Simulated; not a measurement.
Run report: PtHSe2, geometry relaxation (part 1 of 3)

The run: geometry relaxation of PtHSe2 (slab, 4 atoms in the cell). Method and program: DFT PBE+D3(BJ), scalar-relativistic, plane waves, PAW, PAW set soft_1, spin-polarised.

The input holds or restrains some coordinates. Forces given for the steps count only the free coordinates. Figures and captions count atoms from 1; the log counts them from 0 in places.

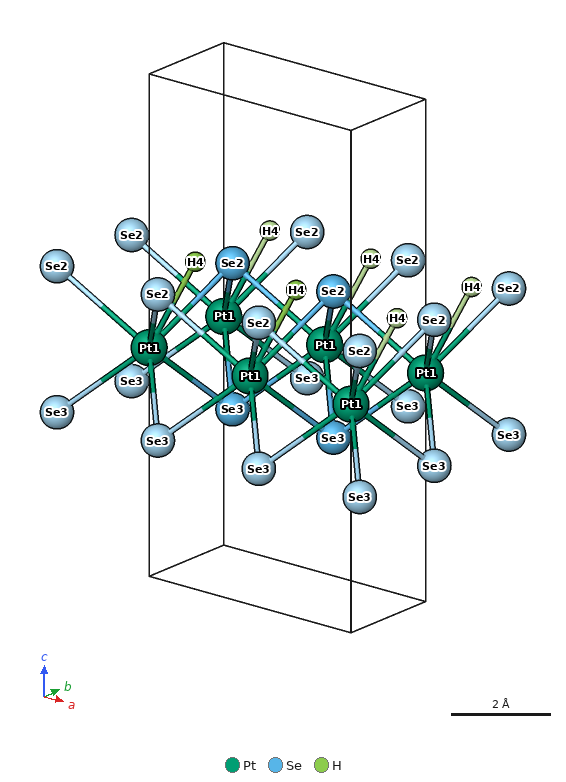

**Figure 1.** The structure as given in the input (ball-and-stick view of the 2 × 1 repeat of the cell, with the vacuum cut short, seen slightly off an axis; neighbours outside the cell are drawn fainter; atoms are numbered from 1 in the order of the input). An atom can appear more than once, as a periodic image.

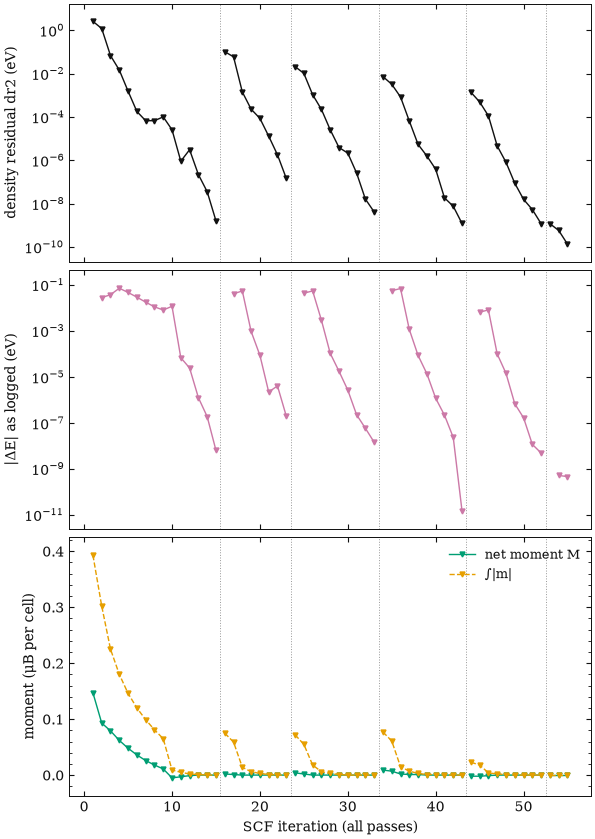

**Figure 2.** Convergence of the self-consistent field: density residual dr2, size of the energy change and magnetic moment against the SCF iteration. The dotted lines part the SCF passes of the relaxation: geometry steps, rejected trials and re-solves on a re-selected basis. The 6 passes take 3 to 15 iterations each, 55 in all. The net moment goes from 0.1 to 0.0 μB per cell, and ∫|m| falls to zero.

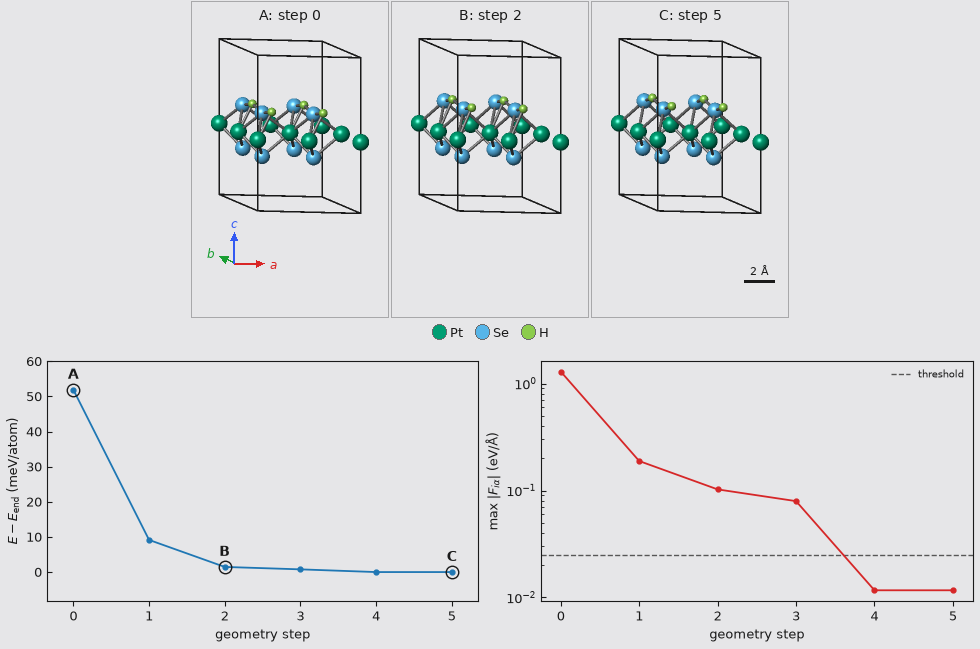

**Figure 3.** Frames of the restrained relaxation (ball-and-stick view of the 2 × 2 repeat of the cell, with the vacuum cut short, seen slightly off an axis) above the curves, on which the letters mark them (the first geometry is step 0 here and step 1 in the log).

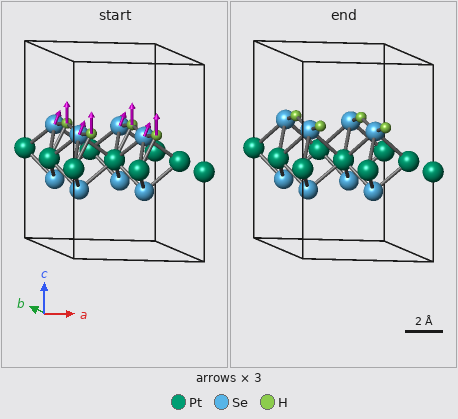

**Figure 4.** Before (left) and after (right) the restrained relaxation, at one scale (ball-and-stick view of the 2 × 2 repeat of the cell, with the vacuum cut short, seen slightly off an axis). The pink arrows give the displacements, magnified 3 times. The largest move is that of H4, 0.41 Å. By element the largest moves are H 0.41 Å, Se 0.28 Å. Pt stays in place. The lattice vectors keep their values. Among the contacts that change: Pt1–H4 2.126 → 2.492 Å, Pt1–Se2 2.552 → 2.757 Å, Se2–H4 1.818 → 1.855 Å. Among the angles that change: Se2–H4–Se2 157.6° → 147.9°, H4–Se2–H4 157.6° → 147.9°, Se2–Pt1–Se2 88.7° → 80.6°. Over 5 geometry steps the energy falls by 51.9 meV per atom. Largest force component: 1.3 eV/Å at the start, 0.012 eV/Å at the end. (Atoms are counted from 1 in the order of the input.)

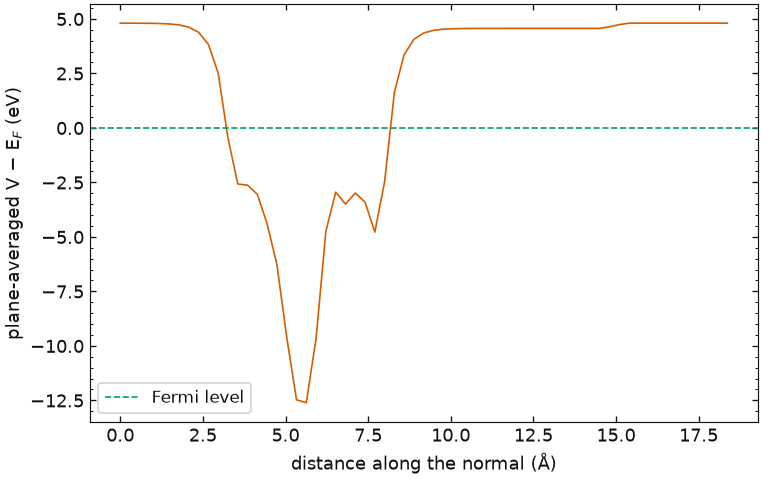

**Figure 5.** Plane average of the electrostatic potential energy of an electron across the cell, from the Fermi level. The vacuum level lies 4.56 eV above the Fermi level on the upper side and 4.80 eV on the lower.

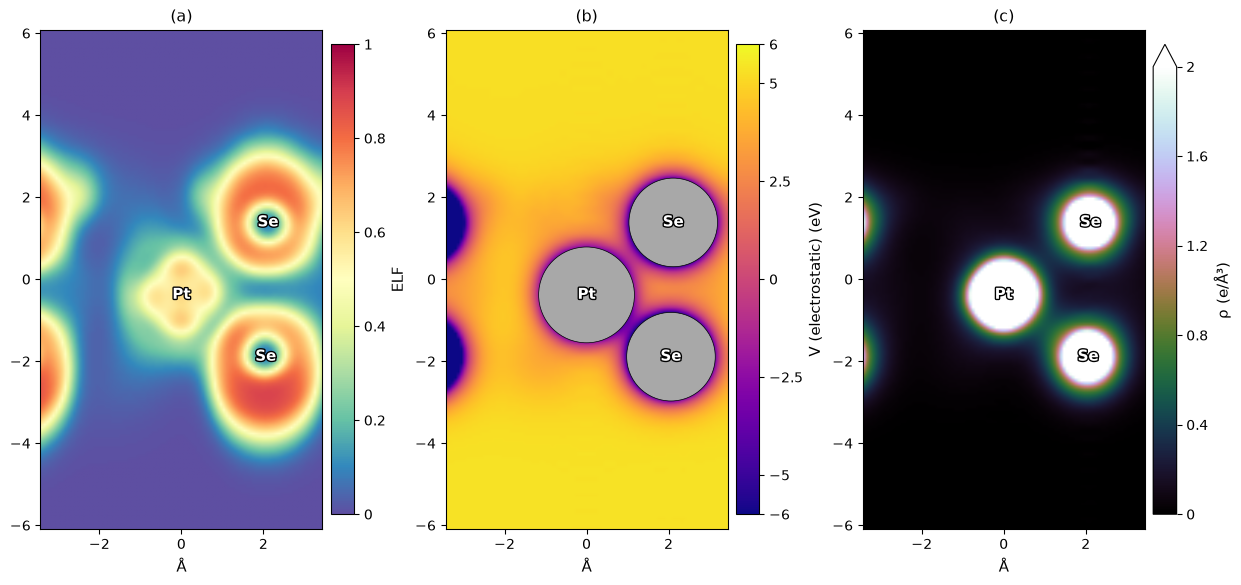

**Figure 6.** (a) ELF; (b) electrostatic potential energy of an electron; (c) valence pseudo-density on the (110) plane of the calculation cell, a cut from vacuum to vacuum. Grey discs, where drawn, cover atomic cores. Atoms in the plane: Pt and Se. Pt–Se (2.55 Å): ρ at the midpoint is about 0.53 e/Å³; the ELF is about 0.45 at the midpoint. Pt–Se (2.76 Å): ρ is about 0.35 e/Å³ halfway; the ELF peaks at about 0.75 in the valence shell of Se, 0.8 Å from its nucleus, and drops to about 0.25 between the two atoms. The density dies away to nearly zero in the vacuum. The strong features right at Pt lie inside the PAW spheres (semicore, d or f shells) and say nothing about bonding. In a PAW calculation such maps are meaningful between the atoms, not at the nuclei.

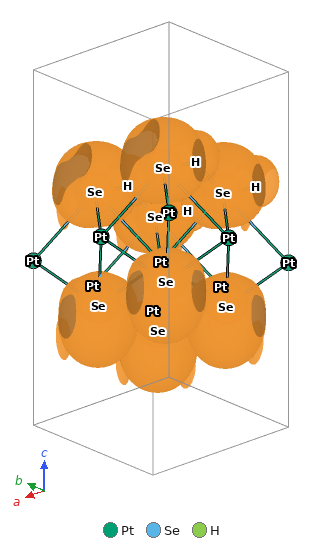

**Figure 7.** Isosurface of the electron localisation function at 0.65 (orange), seen at an oblique angle. Only the valence region is drawn (cores and ρ < 0.01 e/Å³ removed). Sticks mark near contacts. Profiles from the grid: Se–H (1.86 Å): the ELF climbs to about 1 towards the hydrogen, as it does in any bond to H. Pt–Se (2.55 Å): the ELF is about 0.45 at the midpoint.

The input that produced these results follows, with the program's output.

## The input
```yaml
crystal:
  lattice:
    - [3.5659183671, 0.0, 0.0]
    - [-1.7829591835, 3.0881758937, 0.0]
    - [0.0, 0.0, 18.5146310503]
  atoms:
    - { symbol: Pt, position: [0.0, 0.0, 0.2974574816] }
    - { symbol: Se, position: [0.3333333333, 0.6666666667, 0.3788696103] }
    - { symbol: Se, position: [0.3333333333, 0.6666666667, 0.216045353] }
    - { symbol: H, position: [0.3333333333, 1.1666666667, 0.3979297792], spin: 1.0 }
basis:
  ecutwfc: 420
kpoints:
  mp_grid: { grid: [9, 9, 1] }
hamiltonian:
  xc: pbe
  pseudopotentials: { kind: paw, paw: { folder: soft_1 } }
  dispersion: d3bj
scf:
  occupations: { method: gaussian, width: 0.1 }
output:
  forces: true
  eigenvalues: true
  populations: true
  write_density: true
  write_potential: true
  elf: true
  volumetric_format: npy
magnetization:
  spin_polarized: true
relax:
  adjacent_minimum: "off"
  f_tol: 0.025
  max_steps: 30
  constraints: [{ sites: [0, 2] }, { sites: [3], fix: xy }]
efield:
  axis: 3
  dipole_correction: true
  ramp_width: 0.04
```

Launch command:
```bash
dft run input.yaml --threads 1 --pin off --max-ram 3072MiB --backend cpu --events-out ev --progress --plain --runs-dir out
```

## What the program printed
```
Engine: dft, aarch64-unknown-linux-gnu
Pseudopotentials: kind: paw
Pseudopotential: Pt, paw, valence charge 18, recommended cutoff 420 eV (normal), [file]
Pseudopotential: Se, paw, valence charge 16, recommended cutoff 420 eV (normal), [file]
Pseudopotential: H, paw, valence charge 1, recommended cutoff 420 eV (normal), [file]
Functional definition: PBE
  parameter kappa = 0.804
  parameter beta = 0.06672455060314922
  exchange = pbe_x(kappa = kappa, mu = beta*pi^2/3)
  correlation = pbe_c(beta = beta)
Crystal: 4 atoms, lattice volume = 203.887 Å³
Basis set: ecut = 420 eV, 3943 PW (Γ), exchange–correlation on 48×48×250 points (8 copies of the dense FFT grid, shifted against one another)
Bands: 32, of which v1, the nominal top of the filled ones, is band 26 counted from 1 (25 counted from 0)
Symmetry: 2 space group operations
k-points: 25 of 81 (time reversal used)
Non-local potential: Pt, projectors of the file, l = 0: 3, l = 1: 2, l = 2: 2, l = 3: 1
Non-local potential: Se, projectors of the file, l = 0: 2, l = 1: 2, l = 2: 3, l = 3: 1
Non-local potential: H, projectors of the file, l = 0: 2, l = 1: 1
PAW form: soft (Blöchl's): semilocal exchange-correlation on the pseudo side does not see the compensation charge
PAW one-centre angular grid: Pt, 590 points (default); XC on 64 Gauss nodes
PAW one-centre angular grid: Se, 590 points (default); XC on 64 Gauss nodes
PAW one-centre angular grid: H, 110 points (default); XC on 64 Gauss nodes
Initial density: superposition of atomic densities (neutral atoms: chi_scale 0, normalization atom)
Starting moments: Σ|m| = 1 μB on 1 of 4 sites
Initial wavefunctions: pseudopotential atomic-orbital guess
Functional: x = pbe(κ = 0.804, μ = 0.2195149727645171), c = pbe(β = 0.06672455060314922)
```

A run of the PBE+D3(BJ) relaxation behind this (4 atoms in its input) took 4.9 min of wall time on one thread of Arm Neoverse V2, with a peak memory of 0.57 GiB. The host was shared with other jobs. The program was a development build.
